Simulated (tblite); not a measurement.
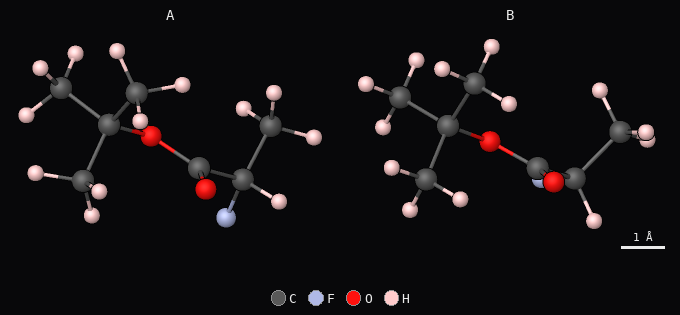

Two geometries of C7H13FO2, drawn at one scale. One is the start of a relaxation, the other its converged end. A ball-and-stick model, seen at a tilt.

Method: tblite, GFN2-xTB geometry optimisation, gas phase. 

### Which geometry has the lower energy?

Structure B is the relaxed one. After 176 geometry steps the energy has fallen by 1.367 eV. The atom that moves furthest after the best rigid fit is an H atom (1.26 Å). Largest moves by element: H 1.26 Å, F 1.13 Å, C 0.42 Å, O 0.25 Å. Among the contacts that change: C–O 1.289 → 1.205 Å, C–O 1.373 → 1.313 Å, C–C 1.483 → 1.533 Å, C–H 1.131 → 1.086 Å. Among the angles between lasting bonds that change: C–C–O 121.3° → 111.1°, O–C–C 113.5° → 103.9°, O–C–O 119.7° → 127.6°. Groups turn about C–C by about 55°, C–C by about 45°, C–C by about 40°.

Run time: the GFN2-xTB geometry optimisation behind this (23 atoms in its input) took 1.2 s of wall time on one thread of Arm Neoverse V2, with a peak memory of 0.18 GiB. The host was shared with other jobs.
